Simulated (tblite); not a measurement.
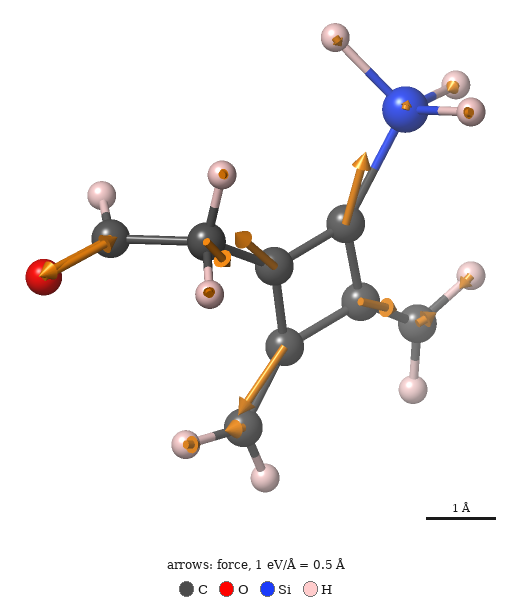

Starting geometry of C8H10OSi with the computed forces as orange arrows. A ball-and-stick model, seen at a tilt.

The calculation used tblite, GFN2-xTB geometry optimisation, gas phase. 

### What follows when this structure is relaxed?

It isn't relaxed: the largest force vector, on a C atom, is 2.94 eV/Å. The final displacements have little in common with the starting forces (cosine between the two patterns 0.09). The energy falls by 0.289 eV in 174 geometry steps. The atom that moves furthest after the best rigid fit is an H atom (1.56 Å). By element the largest moves are H 1.56 Å, O 0.97 Å, C 0.53 Å, Si 0.25 Å. Near-neighbour distances that change, for instance: C–C 1.544 → 1.486 Å, C–C 1.444 → 1.493 Å, C–O 1.238 → 1.196 Å, C–C 1.440 → 1.471 Å. Bond angles that change, for instance: C–C–H 116.0° → 112.7°, H–C–H 108.5° → 110.7°, C–C–C 91.4° → 93.5°. Among other motions, torsion angles change about C–Si by about 55°, C–C by about 30°. Cost: 2.8 s on 1 thread of Arm Neoverse N1 (shared host).
